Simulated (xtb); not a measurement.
# P4 (PPPP tetrahedron): GFN2-xTB

Aim: the vertical ionisation energy of P4 (PPPP tetrahedron) at GFN2-xTB, from 2 runs. 

The calculation is run with xtb 6.7.1 later snapshot.

### Step 1. The molecule

P4 has 4 atoms, charge 0, and is taken as a singlet. The shape is that of a GFN2-xTB optimisation.

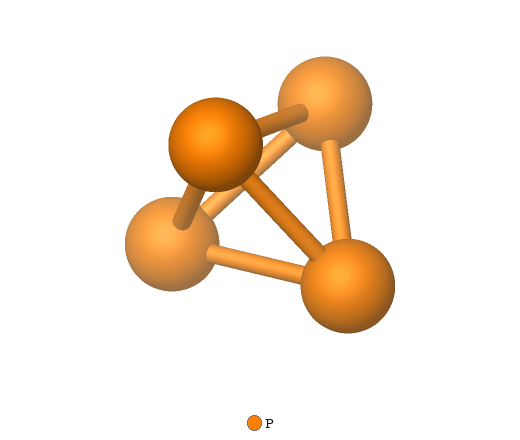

The structure, seen from a chosen angle (phosphorus orange).

### Step 2. The charge distribution at GFN2-xTB

.CHRG reads:

```
0
```

.UHF reads:

```
0
```

xcontrol reads:

```
$cube
   step=0.5
$write
   density=true
$end
```

coord reads:

```
$coord
      2.338252620306      0.961228090552      0.028100227473  p
     -1.008943675199      0.170245426568      2.311720865516  p
      0.094675278844     -2.427258720776     -0.701428542939  p
     -1.424003121212      1.295785203656     -1.638392550051  p
$end
```

Started as:

```bash
$ xtb --gfn2 --sp --input xcontrol -- coord > run.log
```

Output:

```text
* xtb version 6.7.1
[...]
          :  # basis functions                  40          :
[...]
          :  # electrons                        20          :
[...]
          :  Hamiltonian                  GFN2-xTB          :
[...]
          :  net charge                          0          :
          :  unpaired electrons                  0          :
[...]
   *** convergence criteria satisfied after 9 iterations ***
[...]
         ::                     SUMMARY                     ::
         :::::::::::::::::::::::::::::::::::::::::::::::::::::
         :: total energy             -10.102410920800 Eh    ::
         :: gradient norm              0.000101715422 Eh/a0 ::
         :: HOMO-LUMO gap              3.519501931367 eV    ::
         ::.................................................::
         :: SCC energy               -10.140889361652 Eh    ::
         :: -> isotropic ES            0.001777802387 Eh    ::
         :: -> anisotropic ES          0.001796474373 Eh    ::
         :: -> anisotropic XC          0.001629770604 Eh    ::
         :: -> dispersion             -0.005698601941 Eh    ::
         :: repulsion energy           0.038478440852 Eh    ::
         :: add. restraining           0.000000000000 Eh    ::
         :: total charge              -0.000000000000 e     ::
         :::::::::::::::::::::::::::::::::::::::::::::::::::::
[...]
        10        2.0000           -0.4102348             -11.1631 (HOMO)
        11                         -0.2808955              -7.6436 (LUMO)
[...]
     #   Z          covCN         q      C6AA      α(0)
     1  15          2.933     0.000   160.277    22.746
     2  15          2.933    -0.000   160.284    22.746
     3  15          2.933     0.000   160.275    22.746
     4  15          2.933    -0.000   160.283    22.746
[...]
     #   Z sym  total        # sym  WBO       # sym  WBO       # sym  WBO
 ---------------------------------------------------------------------------
     1  15      3.402 --     4      1.134     2      1.134     3      1.134
     2  15      3.403 --     4      1.134     3      1.134     1      1.134
     3  15      3.402 --     2      1.134     4      1.134     1      1.134
     4  15      3.402 --     2      1.134     1      1.134     3      1.134
 ---------------------------------------------------------------------------
[...]
molecular dipole:
                 x           y           z       tot (Debye)
 q only:        0.000      -0.000      -0.000
   full:        0.000      -0.000      -0.000       0.000
molecular quadrupole (traceless):
[...]
          | TOTAL ENERGY              -10.102410920800 Eh   |
          | GRADIENT NORM               0.000101715422 Eh/α |
          | HOMO-LUMO GAP               3.519501931367 eV   |
           -------------------------------------------------
[...]
```

Standard error:

```text
normal termination of xtb
```

Wall time 0.079 s (1 thread of Arm Neoverse V2, shared host).

Atomic charges (e):

```csv
atom,Mulliken
P1,+0.000
P2,-0.000
P3,+0.000
P4,-0.000
```

### Step 3. The doublet cation, same level

xcontrol reads:

```
$cube
   step=0.4
$write
   density=true
   spin density=true
$end
```

struc.tmol reads:

```
$coord
      2.338252620306      0.961228090552      0.028100227473  p
     -1.008943675199      0.170245426568      2.311720865516  p
      0.094675278844     -2.427258720776     -0.701428542939  p
     -1.424003121212      1.295785203656     -1.638392550051  p
$end
```

Started as:

```bash
$ xtb --chrg 1 --uhf 1 --input xcontrol --sp --gfn 2 -- struc.tmol > struc.out
```

Output:

```text
* xtb version 6.7.1
[...]
          :  # basis functions                  40          :
[...]
          :  # electrons                        19          :
[...]
          :  Hamiltonian                  GFN2-xTB          :
[...]
          :  net charge                          1          :
          :  unpaired electrons                  1          :
[...]
   *** convergence criteria satisfied after 9 iterations ***
[...]
         ::                     SUMMARY                     ::
         :::::::::::::::::::::::::::::::::::::::::::::::::::::
         :: total energy              -9.599891477740 Eh    ::
         :: gradient norm              0.052804318607 Eh/a0 ::
         :: HOMO-LUMO gap              3.863562656755 eV    ::
         ::.................................................::
         :: SCC energy                -9.638369918591 Eh    ::
         :: -> isotropic ES            0.107875520736 Eh    ::
         :: -> anisotropic ES          0.001493720685 Eh    ::
         :: -> anisotropic XC          0.000375158768 Eh    ::
         :: -> dispersion             -0.005320982409 Eh    ::
         :: repulsion energy           0.038478440852 Eh    ::
         :: add. restraining           0.000000000000 Eh    ::
         :: total charge               1.000000000003 e     ::
         :::::::::::::::::::::::::::::::::::::::::::::::::::::
[...]
        10        1.4989           -0.5983499             -16.2819 (HOMO)
        11                         -0.4563666             -12.4184 (LUMO)
[...]
     #   Z          covCN         q      C6AA      α(0)
     1  15          2.933     0.250   149.658    21.979
     2  15          2.933     0.250   149.660    21.980
     3  15          2.933     0.250   149.657    21.979
     4  15          2.933     0.250   149.660    21.980
[...]
     #   Z sym  total        # sym  WBO       # sym  WBO       # sym  WBO
 ---------------------------------------------------------------------------
     1  15      3.164 --     4      1.055     2      1.055     3      1.054
     2  15      3.164 --     3      1.055     1      1.055     4      1.055
     3  15      3.164 --     2      1.055     4      1.055     1      1.054
     4  15      3.164 --     1      1.055     2      1.055     3      1.055
 ---------------------------------------------------------------------------
[...]
molecular dipole:
                 x           y           z       tot (Debye)
 q only:        0.000      -0.000      -0.000
   full:        0.000      -0.000      -0.000       0.000
molecular quadrupole (traceless):
[...]
          | TOTAL ENERGY               -9.599891477740 Eh   |
          | GRADIENT NORM               0.052804318607 Eh/α |
          | HOMO-LUMO GAP               3.863562656755 eV   |
           -------------------------------------------------
[...]
```

Standard error:

```text
normal termination of xtb
```

Run time: 0.18 s. Hardware: 1 thread of Arm Neoverse V2, shared host.

Atomic charges (e):

```csv
atom,Mulliken
P1,+0.250
P2,+0.250
P3,+0.250
P4,+0.250
```

### Step 4. Results

At GFN2-xTB:

| quantity | value |
| --- | --- |
| singlet P4: total energy | -10.10241 Eh |
| singlet P4: dipole moment | 0.00 D |
| singlet P4: HOMO energy | -11.16 eV |
| singlet P4: LUMO energy | -7.64 eV |
| singlet P4: HOMO–LUMO gap | 3.52 eV |
| singlet P4: dispersion energy | -14.96 kJ/mol |
| singlet P4: mean polarisability (D4 model) | 91.0 bohr³ |
| doublet cation: total energy | -9.59989 Eh |
| doublet cation: HOMO energy (partly filled) | -16.28 eV |
| doublet cation: LUMO energy | -12.42 eV |
| doublet cation: dispersion energy | -13.97 kJ/mol |
| doublet cation: mean polarisability (D4 model) | 87.9 bohr³ |
| vertical ionisation energy (to the doublet cation) | 13.674 eV |

**Reading.** The vertical ionisation energy comes to 13.67 eV (1319 kJ/mol). No empirical shift is applied, and without it xTB methods put this difference several eV too high.
